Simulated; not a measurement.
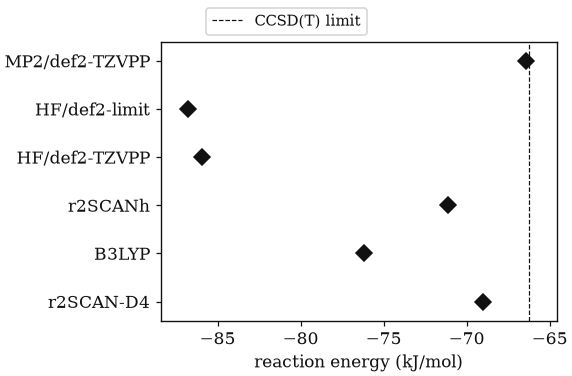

Electronic reaction energy of CH₄Cl₂SSi (S[SiH](Cl)CCl) + NH₃ (N) → SiNH₄SCl (N[SiH](S)Cl) + CH₃Cl (CCl) (SMILES in brackets) at several levels (functionals in def2-TZVPP unless a basis is named), isolated molecules at PBE0-D4 triple-zeta geometries, minima by their frequencies, no zero-point or thermal terms. The line is frozen-core CCSD(T) at the basis limit (MP2 extrapolated from triple and quadruple zeta, plus CCSD(T) less MP2 in a smaller set). No dispersion term is added to r2SCANh and B3LYP. The distance of MP2/def2-TZVPP to the limit includes basis error.

What range do the values span, the line included?

From −86.8 kJ/mol (HF/def2-limit) to −66.2 kJ/mol (CCSD(T) limit).

Give the values.

```tsv
level	kJ/mol	less CCSD(T) limit
MP2/def2-TZVPP	−66.4	−0.2
HF/def2-limit	−86.8	−20.6
HF/def2-TZVPP	−86.0	−19.7
r2SCANh	−71.1	−4.9
B3LYP	−76.2	−10.0
r2SCAN-D4	−69.0	−2.8
CCSD(T) limit	−66.2	0.0
```

Known limits of this run: one conformer of each flexible molecule.
